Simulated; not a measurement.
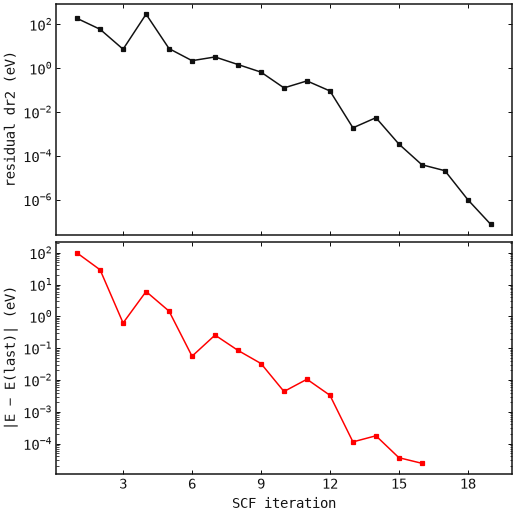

The plot shows the SCF iterations of a calculation: density residual dr2, distance of the Harris–Foulkes energy from its last value. Energy differences below 3 × 10⁻⁶ eV aren't drawn. The starting density is a sum of atomic densities corrected by a trained network.

CdSn2O3 (6 atoms in the cell, total charge +10), run with an electronic-structure code.

```
crystal:
  lattice:
    - [6.085864539, 0.0, 0.0]
    - [-3.0429322695, 5.2705132947, 0.0]
    - [0.0, 0.0, 3.0732689643]
  atoms:
    - { symbol: Cd, position: [0.0, 0.0, 0.0] }
    - { symbol: Sn, position: [0.3333333333, 0.6666666667, 0.5] }
    - { symbol: Sn, position: [0.6666666667, 0.3333333333, 0.5] }
    - { symbol: O, position: [0.5, 0.0, 0.0] }
    - { symbol: O, position: [0.0, 0.5, 0.0] }
    - { symbol: O, position: [0.5, 0.5, 0.0] }
basis:
  ecutwfc: 420
kpoints:
  mp_grid: { grid: [6, 6, 12] }
hamiltonian:
  xc: pbe
scf:
  occupations: { method: gaussian, width: 0.1 }
  max_iter: 80
output:
  forces: true
  eigenvalues: true
  stress: true
total_charge: 10
```

Launched with:
```bash
dft run input.yaml --threads 1 --pin off --max-ram 2560MiB --backend cpu --events-out ev --progress --plain --runs-dir out
```

> How did this run end?

Converged, in 19 iterations. The residual falls unevenly and jumps up by a factor of two or more 3 times on the way down, most sharply at step 4 (by a factor of about 40).

> Read the residual at the first and at the last step drawn.

It starts near 200 and ends near 7 × 10⁻⁸ eV.

> Is anything amiss with this input?

The input holds a fault (a charge that the system can't hold). The SCF closed all the same, which doesn't make the results meaningful for the real system.

Run time: the run behind this (6 atoms in its input) took 8.2 s (wall time) on one thread of Intel Xeon 6975P-C (Granite Rapids), with a peak memory of 0.5 GiB. The host was shared, so the time is rough. The program was a development build.
